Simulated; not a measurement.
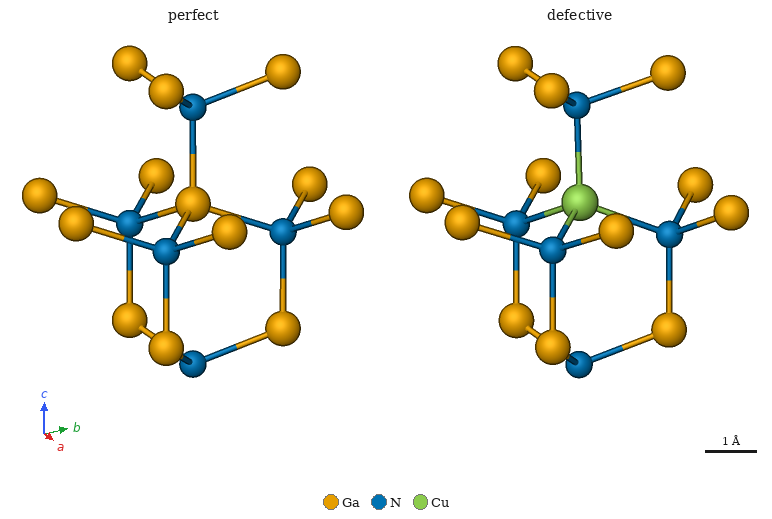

Left: perfect GaN. Right: the same region with one point defect, after relaxing the atoms in a supercell of 96 sites. The picture is a ball-and-stick view of the atoms within 3.3 Å of one point, seen slightly off an axis.

Method: DFT, HSE06, PAW, plane waves. (plane-wave cutoff 420 eV; k-point mesh 1 × 1 × 1; mesh shifted by (0.25, 0.25, 0.25); no spin polarisation) Fermi-Dirac smearing of 0.01 eV. The axes drawn are those of the host's conventional cell.

**Which defect is it?**

A gallium atom is replaced by copper.

The charge state of the cell is 0.

**What does the relaxation do around it?**

In the host the Ga atom has 4 N at 1.95 Å; the Cu atom ends with 4 N at 1.97 to 1.99 Å. Of the host's atoms, a nitrogen atom moves furthest from its site, by 0.08 Å.

Timing: the HSE06 relaxation behind this (96 atoms in its input) took 88 s of wall time on one NVIDIA GB200 GPU, with 8 threads of Arm Neoverse V2. The machine was shared, and the program was a development build.
